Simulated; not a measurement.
# Single-point calculation, with input and output: CH7BSSi

The run: single-point calculation of CH7BSSi. Method and program: RKS B97/x2c-TZVPPall.

The geometry comes from this level: PBE0-D4/def2-TZVP.

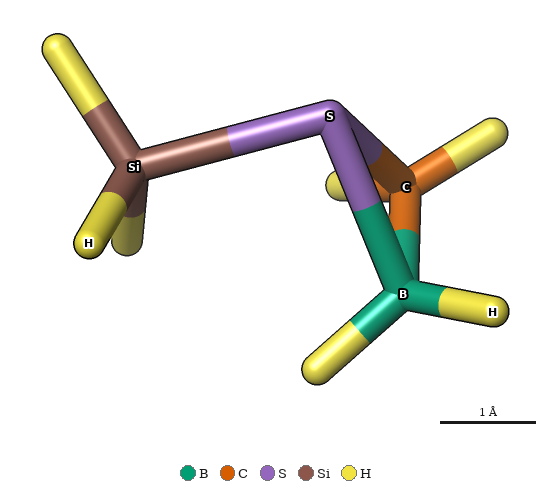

Fig. 1: The structure (stick view, seen at a tilt). Bond lengths as drawn: B–C 1.56 Å, B–H 1.20 Å, B–S 2.07 Å, C–H 1.09 Å, C–S 1.86 Å, H–Si 1.48 to 1.49 Å and S–Si 2.16 Å.

**The input**
```yaml
crystal:
  periodic: [false, false, false]
  atoms:
    - {symbol: B, position_ang: [-0.417733, 1.406048, 0.335959]}
    - {symbol: C, position_ang: [-1.250654, 0.162644, 0.758308]}
    - {symbol: S, position_ang: [0.516006, -0.261215, 1.142091]}
    - {symbol: Si, position_ang: [1.156983, -1.068846, -0.756020]}
    - {symbol: H, position_ang: [-0.089378, 1.521544, -0.812893]}
    - {symbol: H, position_ang: [-0.283659, 2.317434, 1.097653]}
    - {symbol: H, position_ang: [-1.789729, 0.154156, 1.701971]}
    - {symbol: H, position_ang: [-1.669471, -0.529356, 0.033899]}
    - {symbol: H, position_ang: [0.008348, -1.004671, -1.688096]}
    - {symbol: H, position_ang: [1.576563, -2.477881, -0.546615]}
    - {symbol: H, position_ang: [2.308126, -0.276858, -1.245656]}
basis:
  gaussian: {orbitals: x2c-TZVPPall}
hamiltonian: {xc: {name: B97}}
accuracy: high
scf: {lower_state_search: full}
scf: {max_iter: 3}
```

Run as:
```bash
dft run in.yaml --threads 2 --pin off --events-out ev --progress --plain --max-ram 4352MiB
```

**The program's output**
```
Error: YAML parse error: error: line 20 column 1: duplicate mapping key: scf, set DuplicateKeyPolicy in Options if acceptable
  --> <input>:20:1
   |
18 | accuracy: high
19 | scf: {lower_state_search: full}
20 | scf: {max_iter: 3}
   | ^ duplicate mapping key: scf, set DuplicateKeyPolicy in Options if acceptable
```

**Outcome**

| quantity | value |
| --- | --- |
| outcome | refused by the program |
| hardware | 2 threads of Arm Neoverse V2, 23 GiB of memory available, shared host |

The input was spoiled on purpose: key. The program refused the input: “YAML parse error: error: line 20 column 1: duplicate mapping key: scf, set DuplicateKeyPolicy in Options if acceptable --> <input>:20:1 | 18 | accuracy: high 19 | scf: {lower_state_search: full} 20 | scf: {max_iter: 3} | ^ duplicate mapping key: scf, set DuplicateKeyPolicy in Options if acceptable”

Run time: the run behind this (11 atoms in its input) lasted 0.05 s of wall time on 2 threads of Arm Neoverse V2. The machine was shared with other jobs. The program was a development build.
